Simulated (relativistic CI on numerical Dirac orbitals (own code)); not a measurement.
# Relativistic CI calculation for Re⁶⁺

Re⁶⁺. Computed at this level: Dirac-Coulomb-Breit CI, KLI orbitals optimised for each configuration, model QED (radiative potential, 1s self-energy scaled to tabulated hydrogen-like ionisation energies), valence Slater integrals scaled by 0.65, one configuration in a parametric crystal field (relativistic CI on numerical Dirac orbitals, in-house).

### Summary

```tsv
quantity	value
outcome	converged
levels computed	5
hardware	1 CPU thread, shared host
```

### Input
```
atom Re  Z=75  charge=6  electrons=69
nucleus A=187  rms_radius_fm=5.3698
hamiltonian dirac-coulomb  breit=on  qed=on  c_scale=1
orbitals kli  potential=per-configuration
slater_scale 0.65
correlation none
mixing on
configurations
  [Xe] 4f14 5d
end
crystal_field D3d 10Dq=19950 Dsigma=-360 Dtau=290
```

The program writes its results to a structured record and prints no log; tables and figures of this report are taken from that record.

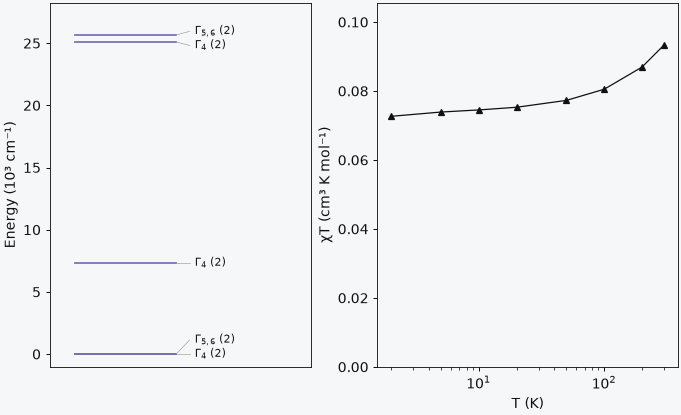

**Figure 1.** Re⁶⁺ (5d) in a field of D3d symmetry with 10Dq = 19,950, Dσ = −360, Dτ = 290 cm⁻¹. Labels give the double-group representation and, in brackets, the degeneracy; the lowest 5 of 5 levels are drawn. One open-shell configuration in a parametric field without covalency; powder susceptibility by Van Vleck's formula. The ground level is Γ₄, a Kramers doublet, with total spin S = 0.50 (from expectation values); its principal g values, for an effective spin of 1/2, are 0.38, 0.38 and 0.87. The next level lies at 0.51 cm⁻¹ (Γ₅,₆). The field lowers the ground state by 5,410 cm⁻¹ against the free ion. χT is 0.0727 cm³ K mol⁻¹ at 2 K, 0.0773 at 50 K and 0.0933 at 300 K, an effective moment of 0.86 μB at room temperature.
